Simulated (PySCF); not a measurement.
## Geometry relaxation of C2H7NSi2

- system: C2H7NSi2, SMILES C#CN([SiH3])[SiH3]
- method: PBE0-D3(BJ)/def2-SVP geometry optimisation, gas phase (PySCF 2.14.0)

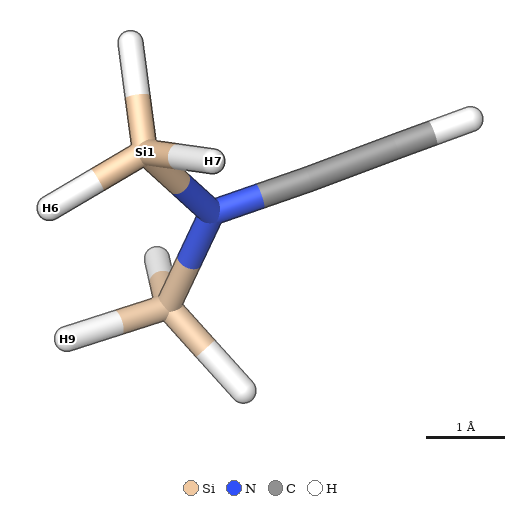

Figure 1. The structure as given in the input (stick view, seen at a tilt; atoms are numbered from 1 in the order of the input).

Input file:
```
{"job": {"xc": "PBE0", "basis": "def2-SVP", "d3": "d3bj", "grid": 2, "kind": "geom", "shake": 0.01}, "charge": 0, "multiplicity": 1}
Si     0.966418    -0.583625     1.383389
N      0.045886     0.003166    -0.015830
Si     0.122569    -0.501818    -1.694062
C     -0.874373     0.909531     0.251707
C     -1.765451     1.705640     0.485362
H      1.981619    -1.421050     0.832797
H      1.507610     0.609993     2.064791
H      0.055310    -1.283824     2.264755
H      1.316233    -1.355868    -1.738376
H     -1.084269    -1.226951    -2.028628
H      0.268735     0.699487    -2.501572
H     -2.501798     2.417735     0.712669
```

The first line tells a small driver script what to run in PySCF; the rest is the geometry in Å.

Machine: 1 CPU thread, shared host.

Run as:
```bash
OMP_NUM_THREADS=1 python <driver script> task.json out
```

Log:
```
step   0  E = -713.41671198  max force = 0.026953
step   1  E = -713.42310399  max force = 0.003792
step   2  E = -713.42326308  max force = 0.001317
step   3  E = -713.42328799  max force = 0.000806
step   4  E = -713.42330060  max force = 0.000465
step   5  E = -713.42331037  max force = 0.000342
optimisation converged
```

Trajectory as extended XYZ (Å, eV, eV/Å), 6 frames, from step=0 to step=5:
```
12
Properties=species:S:1:pos:R:3:forces:R:3 step=0 energy=-19413.05754
Si    0.9664   -0.5836    1.3834   -0.6504   1.1460  -0.4000
N     0.0459    0.0032   -0.0158    0.8716  -0.6137   0.1325
Si    0.1226   -0.5018   -1.6941    0.5194   0.0174   0.5805
C    -0.8744    0.9095    0.2517   -1.3860   0.9987   0.3589
C    -1.7654    1.7056    0.4854    0.9044  -0.7001  -0.1763
H     1.9816   -1.4210    0.8328    0.9855  -0.8395  -0.3427
H     1.5076    0.6100    2.0648    0.2060   0.1134   0.2061
H     0.0553   -1.2838    2.2648   -0.4134  -0.5078   0.6002
H     1.3162   -1.3559   -1.7384    0.3158  -0.3250  -0.2466
H    -1.0843   -1.2269   -2.0286   -0.6965  -0.4579  -0.3564
H     0.2687    0.6995   -2.5016    0.0562   0.4812  -0.5348
H    -2.5018    2.4177    0.7127   -0.7128   0.6874   0.1787
12
Properties=species:S:1:pos:R:3:forces:R:3 step=1 energy=-19413.23148
Si    0.9648   -0.5769    1.3403   -0.0408   0.0673   0.1484
N     0.0239    0.0019   -0.0437   -0.0157  -0.1106  -0.0411
Si    0.1619   -0.5287   -1.7286   -0.0164   0.0070  -0.1085
C    -0.9634    0.8808    0.2228    0.1537   0.0817   0.0258
C    -1.8213    1.7033    0.4695   -0.1950   0.0504   0.0185
H     2.0238   -1.4728    0.8172    0.0900  -0.0583  -0.1160
H     1.5701    0.5823    2.0586   -0.0218  -0.0073  -0.0239
H     0.0984   -1.3401    2.2840   -0.0390   0.0203   0.0069
H     1.3535   -1.4200   -1.8300   -0.0089   0.0348   0.0662
H    -1.0606   -1.2744   -2.1447   -0.0199  -0.0128   0.0207
H     0.3177    0.6615   -2.6135    0.0227  -0.0001   0.0226
H    -2.6043    2.4087    0.6841    0.0910  -0.0723  -0.0196
12
Properties=species:S:1:pos:R:3:forces:R:3 step=2 energy=-19413.23581
Si    0.9650   -0.5777    1.3383    0.0168  -0.0127   0.0346
N     0.0230    0.0040   -0.0437   -0.0504  -0.0347  -0.0224
Si    0.1616   -0.5281   -1.7277   -0.0059  -0.0007  -0.0362
C    -0.9596    0.8878    0.2245    0.0648   0.0677   0.0285
C    -1.8259    1.7025    0.4708   -0.0422  -0.0586  -0.0160
H     2.0190   -1.4761    0.7898    0.0045   0.0045  -0.0129
H     1.5761    0.5811    2.0494   -0.0012  -0.0005   0.0018
H     0.0935   -1.3341    2.2840   -0.0052   0.0149   0.0009
H     1.3528   -1.4197   -1.8000    0.0040   0.0027   0.0086
H    -1.0624   -1.2736   -2.1429   -0.0002   0.0047   0.0056
H     0.3337    0.6596   -2.6120    0.0070  -0.0024   0.0033
H    -2.6121    2.3997    0.6854    0.0082   0.0150   0.0042
12
Properties=species:S:1:pos:R:3:forces:R:3 step=3 energy=-19413.23649
Si    0.9658   -0.5775    1.3393    0.0144  -0.0082  -0.0139
N     0.0231    0.0027   -0.0443   -0.0325  -0.0141  -0.0074
Si    0.1612   -0.5277   -1.7296    0.0081   0.0011   0.0076
C    -0.9562    0.8896    0.2254    0.0313   0.0294   0.0152
C    -1.8285    1.6981    0.4710   -0.0280  -0.0415  -0.0109
H     2.0174   -1.4776    0.7865   -0.0073   0.0074   0.0092
H     1.5795    0.5820    2.0465    0.0030   0.0003   0.0029
H     0.0915   -1.3268    2.2878    0.0003   0.0053   0.0006
H     1.3501   -1.4227   -1.7952    0.0014  -0.0035  -0.0049
H    -1.0655   -1.2680   -2.1456    0.0005   0.0051  -0.0002
H     0.3421    0.6597   -2.6120    0.0024  -0.0007  -0.0024
H    -2.6157    2.3937    0.6861    0.0066   0.0194   0.0042
12
Properties=species:S:1:pos:R:3:forces:R:3 step=4 energy=-19413.23683
Si    0.9666   -0.5770    1.3390    0.0048   0.0060  -0.0208
N     0.0214    0.0013   -0.0443   -0.0099  -0.0063   0.0027
Si    0.1619   -0.5277   -1.7301    0.0091   0.0064   0.0182
C    -0.9559    0.8901    0.2266    0.0042   0.0035   0.0025
C    -1.8332    1.6934    0.4711   -0.0130  -0.0239  -0.0046
H     2.0160   -1.4791    0.7858   -0.0072   0.0024   0.0112
H     1.5834    0.5831    2.0426    0.0046   0.0002   0.0011
H     0.0915   -1.3203    2.2913    0.0019  -0.0017   0.0010
H     1.3477   -1.4272   -1.7928   -0.0022  -0.0037  -0.0057
H    -1.0673   -1.2617   -2.1491   -0.0006   0.0028  -0.0032
H     0.3510    0.6595   -2.6110    0.0011   0.0000  -0.0041
H    -2.6185    2.3912    0.6868    0.0072   0.0144   0.0018
12
Properties=species:S:1:pos:R:3:forces:R:3 step=5 energy=-19413.23709
Si    0.9674   -0.5757    1.3392   -0.0010   0.0142  -0.0130
N     0.0190   -0.0020   -0.0440    0.0077  -0.0023   0.0107
Si    0.1627   -0.5273   -1.7305    0.0074   0.0077   0.0122
C    -0.9574    0.8875    0.2276   -0.0176  -0.0128  -0.0081
C    -1.8392    1.6863    0.4707    0.0009  -0.0023   0.0031
H     2.0148   -1.4809    0.7886   -0.0027  -0.0040   0.0051
H     1.5877    0.5861    2.0375    0.0032  -0.0004  -0.0023
H     0.0930   -1.3127    2.2969    0.0016  -0.0041  -0.0001
H     1.3439   -1.4330   -1.7926   -0.0026  -0.0033  -0.0022
H    -1.0694   -1.2530   -2.1551   -0.0013   0.0015  -0.0025
H     0.3614    0.6603   -2.6090    0.0008   0.0000  -0.0019
H    -2.6194    2.3898    0.6867    0.0038   0.0057  -0.0009
```

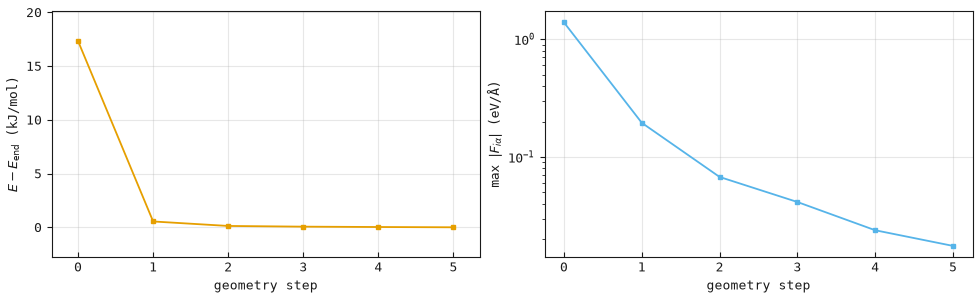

Figure 2. Progress of the relaxation, step by step (steps are counted from 0).

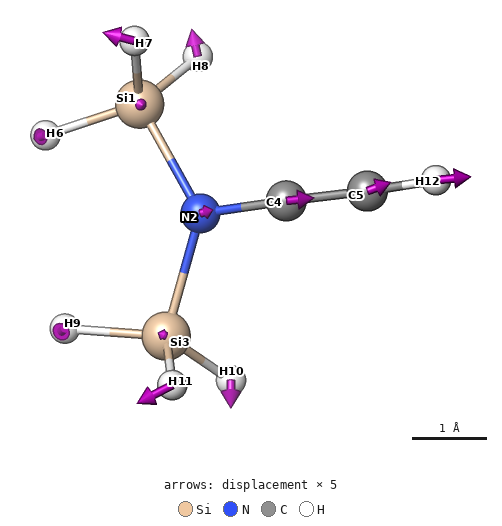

Figure 3. The starting structure with the displacements as pink arrows, magnified 5 times (ball-and-stick view, seen at a tilt). The two geometries are laid on each other by the best rigid fit. The energy falls by 17.3 kJ/mol in 5 geometry steps. Largest force component: 1.4 eV/Å at the start, 0.018 eV/Å at the end. The atom that moves furthest after the best rigid fit is H11 (0.11 Å). Largest moves by element: H 0.11 Å, C 0.08 Å, N 0.04 Å, Si 0.03 Å. Among the contacts that change: Si1–H6 1.427 → 1.490 Å, Si1–H8 1.448 → 1.492 Å, N2–C4 1.319 → 1.348 Å, C5–H12 1.049 → 1.073 Å. Among the angles that change: N2–Si3–H9 103.4° → 106.5°, H6–Si1–H8 113.5° → 110.4°, N2–Si1–H7 106.7° → 109.6°. (Atoms are counted from 1 in the order of the input.)

Results in brief:

```json
{"quantity": "outcome", "value": "converged"}
{"quantity": "total energy", "value": "−713.423310 hartree"}
{"quantity": "dipole moment", "value": "1.02 D"}
{"quantity": "point group", "value": "Cs"}
{"quantity": "wall time", "value": "36 s"}
{"quantity": "peak memory", "value": "0.6 GiB"}
```

Hardware: one thread of Arm Neoverse V1. The machine was shared with other jobs.
